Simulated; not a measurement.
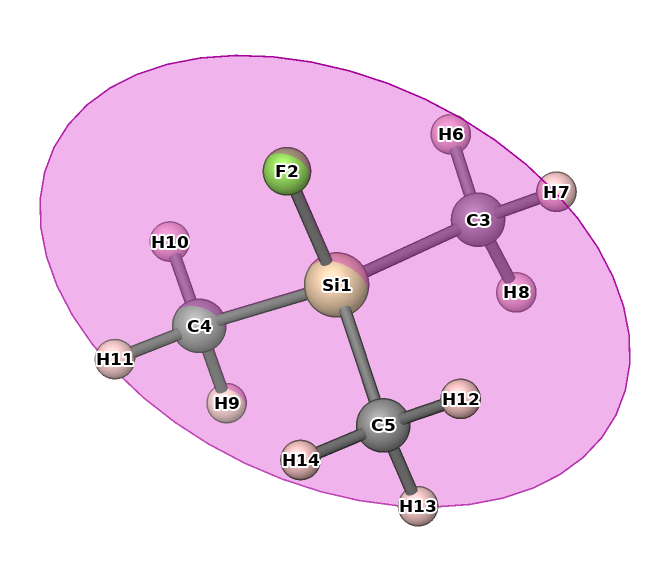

A disc through the centre of mass is drawn in. Distant atoms are faded towards the background colour. The computed structure is the end point of a PBE0-D4/def2-TZVP optimisation.

> Is the plane of the disc a mirror plane of the structure?

Yes. The reflection leaves Si1, F2, C4, H9 in place and moves C3 ↔ C5; H6 ↔ H14; H7 ↔ H12; H8 ↔ H13; H10 ↔ H11. The point group is C3v.

Time and hardware: the PBE0-D4/def2-TZVP relaxation behind this took 3.9 s of wall time on one NVIDIA H100 GPU, with 11 threads of AMD EPYC 7R13. Shared host; development build.
